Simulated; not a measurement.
# Simulated STM of Pt(110)-(1x2)-Br, longbridge site, part 2 of 3

Aim: Tersoff-Hamann images and vacuum spectra of Pt(110)-(1x2)-Br, longbridge site.

Plane-wave DFT, PBEsol, built-in PAW (the session's first sound run).

So far. Step 2 (Relaxation): The work function of the upper face is 4.76 eV.

### Step 3. Images and spectra

This step: plane-wave DFT, PBEsol, built-in PAW; Tersoff-Hamann images.

In the Tersoff-Hamann model the current follows the density of the states between the Fermi level and the bias, at the tip's place. That density is a faint tail, so the mesh is dense, empty bands are added and converged tightly, and narrow windows give the spectrum.

input.yaml reads:

```yaml
crystal:
  lattice:
    - [7.84, 0.0, 0.0]
    - [0.0, 2.7718585823, 0.0]
    - [0.0, 0.0, 24.2682878357]
  atoms:
    - { symbol: Pt, position: [0.0, 0.0, 0.3502513262] }
    - { symbol: Pt, position: [0.5, 0.0, 0.3502513262] }
    - { symbol: Pt, position: [0.25, 0.5, 0.4073599818] }
    - { symbol: Pt, position: [0.75, 0.5, 0.4073599818] }
    - { symbol: Pt, position: [-0.0078996637, 0.0, 0.4645045278] }
    - { symbol: Pt, position: [0.5078996637, 0.0, 0.4645045278] }
    - { symbol: Pt, position: [0.25, 0.5, 0.5181076161] }
    - { symbol: Pt, position: [0.75, 0.5, 0.53177433] }
    - { symbol: Pt, position: [0.013229656, 0.0, 0.5774976632] }
    - { symbol: Pt, position: [0.486770344, 0.0, 0.5774976632] }
    - { symbol: Br, position: [0.25, 0.0, 0.6476074857] }
kpoints:
  mp_grid: { grid: [8, 22, 1] }
hamiltonian:
  xc: pbesol
scf:
  occupations: { method: fermi_dirac, width: 0.05 }
  convergence: { dr2_threshold: 1.0e-09 }
  n_extra_bands: 23
efield:
  axis: 3
  dipole_correction: true
  ramp_position: 0.97
  ramp_width: 0.06
output:
  band_densities:
    - { e_range: [-0.05, 0] }
    - { e_range: [-0.4, 0] }
    - { e_range: [-1.2, 0] }
    - { e_range: [0, 0.05] }
    - { e_range: [0, 0.4] }
    - { e_range: [0, 1.2] }
    - { e_range: [-2.0, -1.8] }
    - { e_range: [-1.8, -1.6] }
    - { e_range: [-1.6, -1.4] }
    - { e_range: [-1.4, -1.2] }
    - { e_range: [-1.2, -1.0] }
    - { e_range: [-1.0, -0.8] }
    - { e_range: [-0.8, -0.6] }
    - { e_range: [-0.6, -0.4] }
    - { e_range: [-0.4, -0.2] }
    - { e_range: [-0.2, 0.0] }
    - { e_range: [0.0, 0.2] }
    - { e_range: [0.2, 0.4] }
    - { e_range: [0.4, 0.6] }
    - { e_range: [0.6, 0.8] }
    - { e_range: [0.8, 1.0] }
    - { e_range: [1.0, 1.2] }
    - { e_range: [1.2, 1.4] }
    - { e_range: [1.4, 1.6] }
    - { e_range: [1.6, 1.8] }
    - { e_range: [1.8, 2.0] }
  band_residual_tolerance: 0.0001
  dos: { projected: true, e_range: [-5, 4] }
  write_potential: true
  write_density: true
  volumetric_format: npy
```

Run with:

```sh
> dft run input.yaml --threads 4 --pin off --max-ram 6144MiB --backend cpu --events-out ev --progress --plain --runs-dir out
```

Numbers of over 12 decimals in the logs are rounded to 6 here.

Log:

```text
[...]
Crystal: 11 atoms, lattice volume = 527.383 Å³
Basis set: ecut = 420 eV, 10343 PW (Γ)
Bands: 117, of which v1, the nominal top of the filled ones, is band 94 counted from 1 (93 counted from 0)
Symmetry: 4 space group operations
[...]
k-points: 60 of 176
[...]
SCF iter   1: F=—  HF=-126569.781462 eV  |F-HF|=—  |Δ(HF+E_count)|=         —  Δρ=1.44e-2  dr2=1.30e1  ethr=1.77e-3  p=0.003 e·Å  D=9.44e-4 V/Å  ΔV_dip=-0.02 eV  dr2_dipole=4.44e0  V_vac-E_F(+/−)=4.97/5.00 eV  ⟨swp⟩=7.9  Hψ=31067  notcnv=0  defer=424
[...]
SCF iter  14: F=-126569.552809 eV  HF=-126569.552809 eV  |F-HF|=8.44e-10  |Δ(HF+E_count)|=   1.31e-9  Δρ=1.33e-7  dr2=2.87e-10  ethr=1.00e-12  p=0.073 e·Å  D=2.51e-2 V/Å  ΔV_dip=-0.61 eV  dr2_dipole=1.62e-12  V_vac-E_F(+/−)=4.76/5.37 eV  ⟨swp⟩=20.7  Hψ=28941  notcnv=0
SCF 1 converged in 14 iterations: F = -126569.552809 eV  dr2 = 2.87e-10
[...]
WARN: The output density's exchange-correlation potential varies sharply where the density is thin. Do not read a vacuum level from v_tot or v_xc, or from such a field of the output density. On a cell that repeats whose density bears no net charge and no dipole along the vacuum's axis use v_es (v_loc + v_h of the components); under efield.dipole_correction with no amplitude use v_es + v_field, which holds any externa [...]
SCF converged after 14 iterations
Free energy (F): -126569.552809 eV
[...]
Internal energy: -126569.404519 eV  (E = F + TS)
E sigma→0 (E₀):  -126569.478664 eV
Entropy (-TS):   -0.148291 eV (-13.481 meV/atom)
Fermi energy:    3.508489 eV
Dipole field:    D = 0.025104 V/Å  (p = 0.073164 e·Å, saw-weighted, corrected)
Work function:   Φ+ = 4.7602 eV   Φ− = 5.3694 eV
[...]
--- Band table (eV; the first three rows and the last of 60) ---
  k-point 0: bands = [... 90 lower, 3.1997, 3.2416, 3.2662, 3.3817, 3.3971, 3.4764, 3.5293, 3.7184, ... 19 higher]
  k-point 1: bands = [... 90 lower, 3.1631, 3.2190, 3.2791, 3.3194, 3.3894, 3.5169, 3.6370, 3.6639, ... 19 higher]
  k-point 2: bands = [... 90 lower, 2.9887, 3.1415, 3.1553, 3.3271, 3.3916, 3.5452, 3.6846, 3.6957, ... 19 higher]
  k-point 59: bands = [... 90 lower, 3.7402, 3.7983, 3.9927, 4.0840, 5.3188, 5.3741, 5.6270, 5.7164, ... 19 higher]
--- Band densities, each state counted as filled ---
  window                                       electrons  max residual (eV)  cut levels
  e_range: [-0.05, 0]                           0.704545             5.4e-6           0
  e_range: [-0.4, 0]                            7.159091             5.4e-6           0
  e_range: [-1.2, 0]                           20.193182             5.4e-6           0
  e_range: [0, 0.05]                            1.238636             8.3e-6           0
  e_range: [0, 0.4]                             6.261364             2.0e-5           0
  e_range: [0, 1.2]                             9.897727             4.9e-5           0
  e_range: [-2, -1.8]                           3.431818             2.2e-6           0
  e_range: [-1.8, -1.6]                         3.000000             2.6e-6           0
  e_range: [-1.6, -1.4]                         3.409091             2.6e-6           0
  e_range: [-1.4, -1.2]                         3.329545             2.5e-6           0
  e_range: [-1.2, -1]                           2.715909             2.5e-6           0
  e_range: [-1, -0.8]                           3.329545             2.5e-6           0
  e_range: [-0.8, -0.6]                         3.147727             2.4e-6           0
  e_range: [-0.6, -0.4]                         3.840909             2.7e-6           0
  e_range: [-0.4, -0.2]                         3.784091             2.7e-6           0
  e_range: [-0.2, 0]                            3.375000             5.4e-6           0
  e_range: [0, 0.2]                             4.250000             1.9e-5           0
  e_range: [0.2, 0.4]                           2.011364             2.0e-5           0
  e_range: [0.4, 0.6]                           1.227273             4.9e-5           0
  e_range: [0.6, 0.8]                           0.897727             2.9e-5           0
  e_range: [0.8, 1]                             0.795455             3.7e-5           0
  e_range: [1, 1.2]                             0.715909             4.0e-5           0
  e_range: [1.2, 1.4]                           0.625000             4.1e-5           0
  e_range: [1.4, 1.6]                           0.613636             3.7e-5           0
  e_range: [1.6, 1.8]                           0.636364             4.6e-5           0
  e_range: [1.8, 2]                             0.602273             3.7e-5           0
```

Wall time 1.9 min (4 threads of Intel Xeon Platinum 8488C (Sapphire Rapids), shared host); peak memory 4 GiB; 7.3 min of CPU time.

Numbers from this step:

```
energy at zero smearing        : -126569.4787 eV
work function, upper face      : 4.760 eV
work function, lower face      : 5.369 eV
dipole along the normal        : 0.07316 e·Å
decay constant at -0.05 V      : 1.246 Å⁻¹
decay constant at -0.4 V       : 1.286 Å⁻¹
decay constant at -1.2 V       : 1.306 Å⁻¹
decay constant at +0.05 V      : 1.291 Å⁻¹
decay constant at +0.4 V       : 1.217 Å⁻¹
decay constant at +1.2 V       : 1.128 Å⁻¹
step between the vacuum levels : -0.6092 eV
```

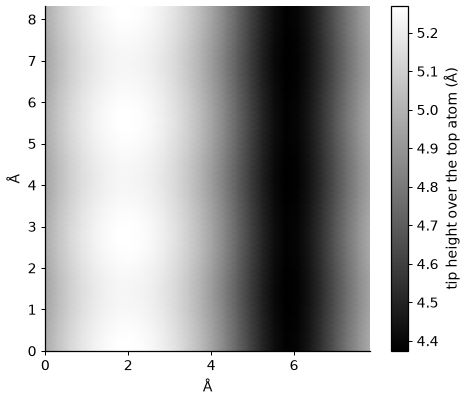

Tip height over the top atom over a1 and a2. Constant current at the density 1.104e-07 e/Å^3, sample bias +0.4 V. The cell is repeated, with its origin at the lower left corner.

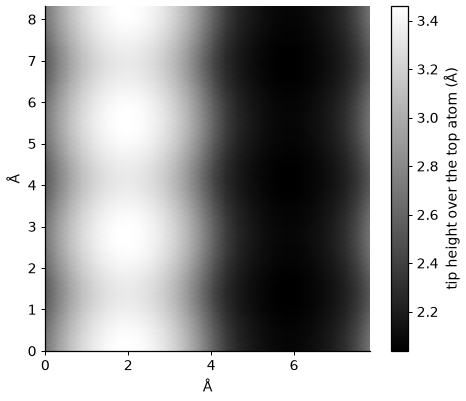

Tip height over the top atom over a1 and a2. Constant current at the density 1.312e-05 e/Å^3, sample bias -0.4 V. The cell is repeated, with its origin at the lower left corner.

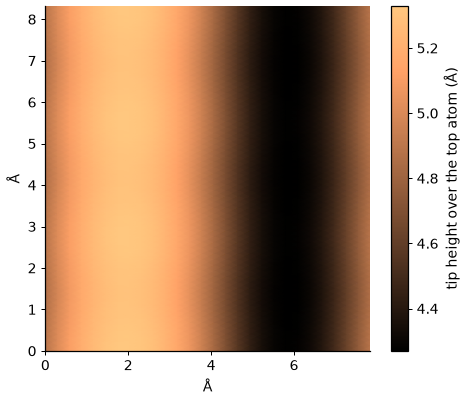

Tip height over the top atom over a1 and a2. Constant current at the density 7.677e-08 e/Å^3, sample bias -0.4 V. The cell is repeated, with its origin at the lower left corner.

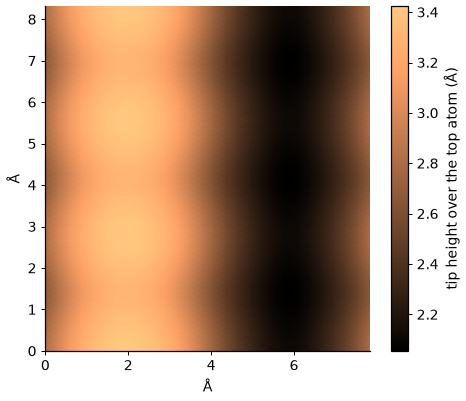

Tip height over the top atom over a1 and a2. Constant current at the density 2.588e-05 e/Å^3, sample bias -1.2 V. The cell is repeated, with its origin at the lower left corner.

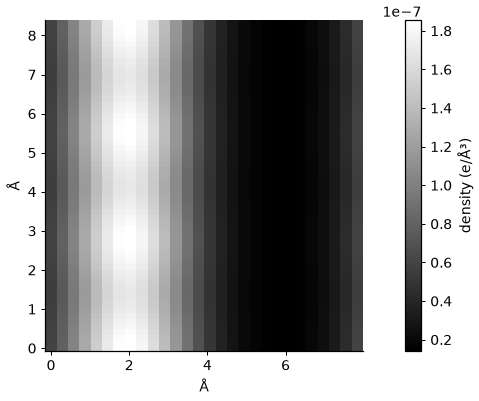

Density over a1 and a2. Constant height 5 Å over the top atom, sample bias -0.4 V. The cell is repeated, with its origin at the lower left corner.

The local density of states 4 A over the top atom by energy, zero at the Fermi level; values in e/(Å³ eV):

| energy (eV) | mean over the cell | over Br (atom 11) | over Pt (atom 9) |
| --- | --- | --- | --- |
| -1.90 | 6.0e-7 | 1.9e-6 | 3.9e-7 |
| -1.70 | 5.6e-7 | 1.9e-6 | 2.9e-7 |
| -1.50 | 5.3e-7 | 1.4e-6 | 3.4e-7 |
| -1.30 | 7.4e-7 | 2.1e-6 | 4.2e-7 |
| -1.10 | 8.4e-7 | 2.1e-6 | 6.1e-7 |
| -0.90 | 1.4e-6 | 3.3e-6 | 1.1e-6 |
| -0.70 | 1.0e-6 | 2.5e-6 | 9.2e-7 |
| -0.50 | 1.2e-6 | 2.9e-6 | 1.1e-6 |
| -0.30 | 2.7e-6 | 8.3e-6 | 1.7e-6 |
| -0.10 | 2.3e-6 | 6.2e-6 | 1.6e-6 |
| -0.03 | 1.9e-6 | 4.5e-6 | 1.6e-6 |
| 0.03 | 2.2e-6 | 5.1e-6 | 2.2e-6 |
| 0.10 | 2.8e-6 | 6.1e-6 | 2.8e-6 |
| 0.30 | 3.3e-6 | 8.2e-6 | 2.9e-6 |
| 0.50 | 5.3e-6 | 1.4e-5 | 4.5e-6 |
| 0.70 | 7.8e-6 | 1.9e-5 | 6.4e-6 |
| 0.90 | 7.3e-6 | 1.8e-5 | 5.8e-6 |
| 1.10 | 6.7e-6 | 1.6e-5 | 5.3e-6 |
| 1.30 | 1.0e-5 | 2.7e-5 | 7.3e-6 |
| 1.50 | 4.3e-6 | 1.0e-5 | 3.3e-6 |
| 1.70 | 6.8e-6 | 1.8e-5 | 5.1e-6 |
| 1.90 | 4.2e-6 | 9.4e-6 | 3.5e-6 |

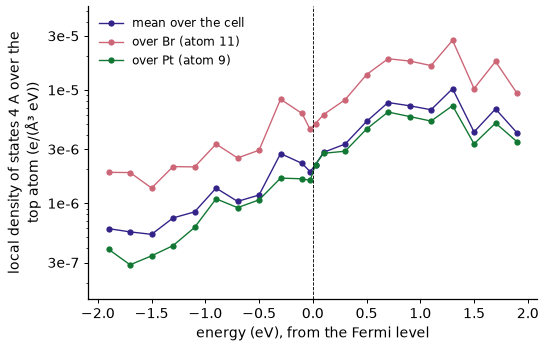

Local density of states 4 A over the top atom, plotted against energy.

States from 0 to 0.05 eV. The planar mean of the window's density by height over the top atom:

| height over the top atom (Å) | planar mean of the window's density (e/Å³) |
| --- | --- |
| 1.50 | 8.5e-5 |
| 1.75 | 4.3e-5 |
| 2.00 | 2.2e-5 |
| 2.25 | 1.1e-5 |
| 2.50 | 5.7e-6 |
| 2.75 | 2.9e-6 |
| 3.00 | 1.5e-6 |
| 3.25 | 7.8e-7 |
| 3.50 | 4.0e-7 |
| 3.75 | 2.1e-7 |
| 4.00 | 1.1e-7 |
| 4.25 | 5.8e-8 |
| 4.50 | 3.0e-8 |
| 4.75 | 1.6e-8 |
| 5.00 | 8.6e-9 |
| 5.25 | 4.6e-9 |
| 5.50 | 2.5e-9 |
| 5.75 | 1.3e-9 |
| 6.00 | 7.2e-10 |
| 6.25 | 3.9e-10 |
| 6.50 | 2.1e-10 |
| 6.75 | 1.2e-10 |
| 7.00 | 6.5e-11 |

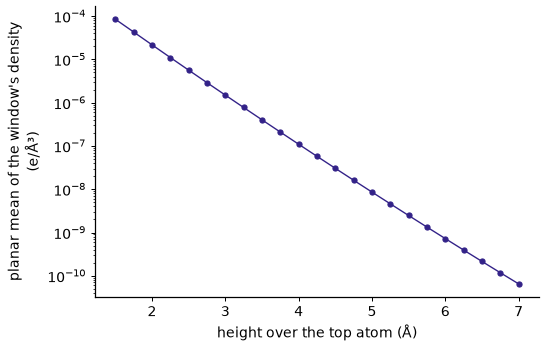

Planar mean of the window's density, plotted against height over the top atom.

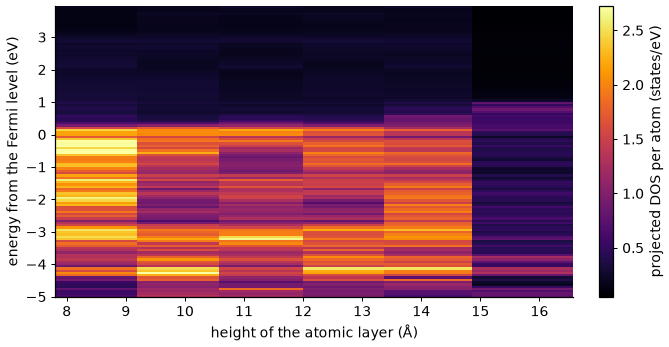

Projected DOS per atom over height of the atomic layer and energy from the Fermi level. Layers: Pt2 Pt2 Pt2 Pt2 Pt2 Br from below.

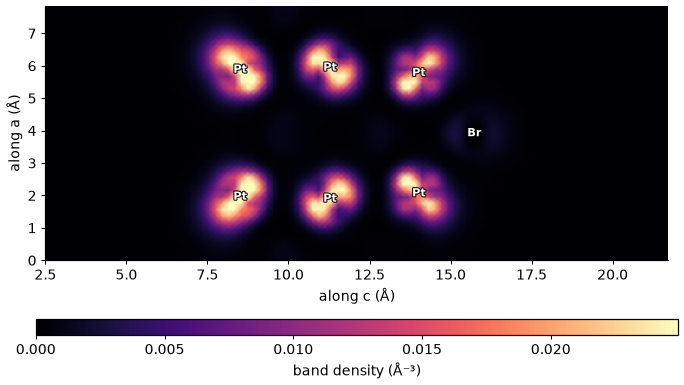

Band density in the ca plane at fractional y = 0.000, with atoms of Pt and Br within 0.2 Å of it. The map starts off the cell's origin, so that atoms lie inside it. The far vacuum is left out of the map.

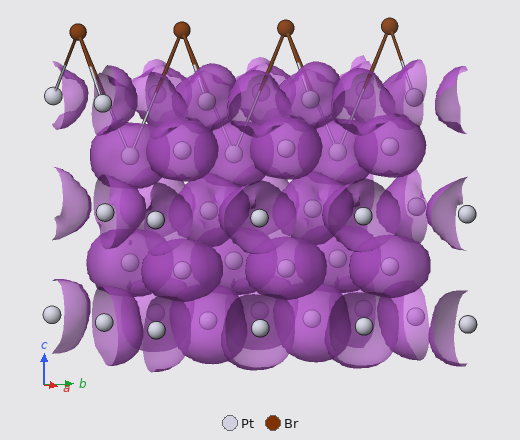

Surface of band density = 0.0064 Å⁻³, which holds about 70 % of the integral of its size. 1×3×1 cells are drawn.

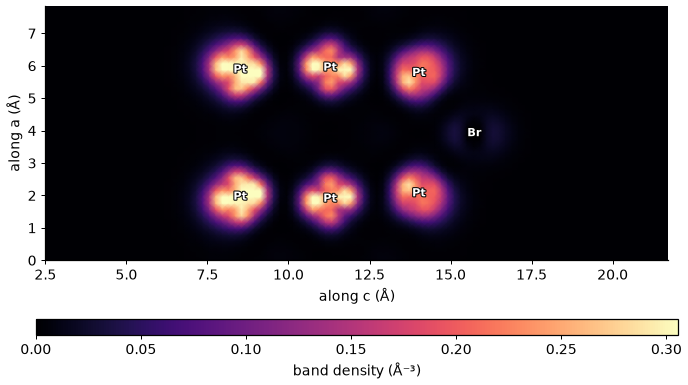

Band density in the ca plane at fractional y = 0.000, with atoms of Pt and Br within 0.2 Å of it. The map starts off the cell's origin, so that atoms lie inside it. The far vacuum is left out of the map.

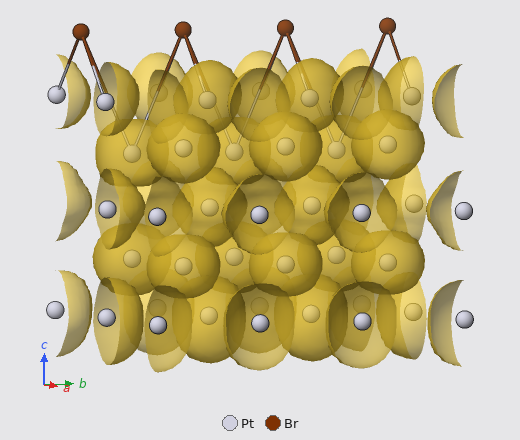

Surface of band density = 0.062 Å⁻³, which holds about 70 % of the integral of its size. 1×3×1 cells are drawn.

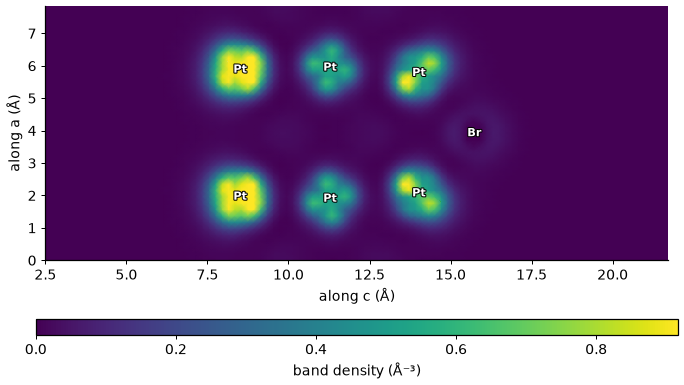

Band density in the ca plane at fractional y = 0.000, with atoms of Pt and Br within 0.2 Å of it. The map starts off the cell's origin, so that atoms lie inside it. The far vacuum is left out of the map.

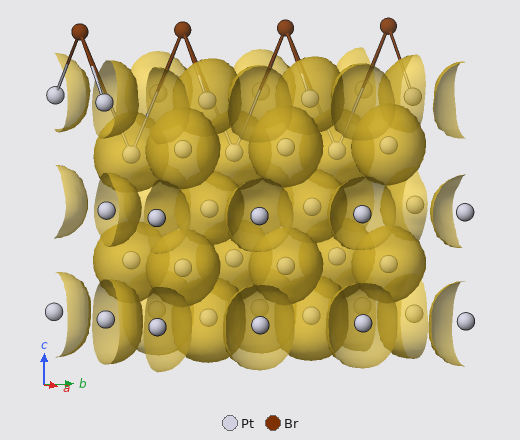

Surface of band density = 0.16 Å⁻³, which holds about 70 % of the integral of its size. 1×3×1 cells are drawn.

By hand: a state at energy E under a flat barrier decays with κ = 0.512 √(barrier in eV) Å⁻¹. For the window at +0.05 V the mean barrier is 4.76 − (+0.03) = 4.74 eV, so κ = 1.11 Å⁻¹ for states at the zone centre; the fit gives 1.29 Å⁻¹. It is larger, as for states with momentum along the surface, which decay faster.

Over the biases and setpoints the corrugation runs from 0.64 to 1.8 Å.

(Part 2 of 3 ends here.)

[Logs are printed without paths, hosts, clocks, repeated set-up lines and the standing remarks that a program may print on its own settings, such as how far it seeks lower states.]

[Hosts, paths, dates, database ids (printed as entryN), source tags and the programs' standing remarks are cut or masked in the printed files.]
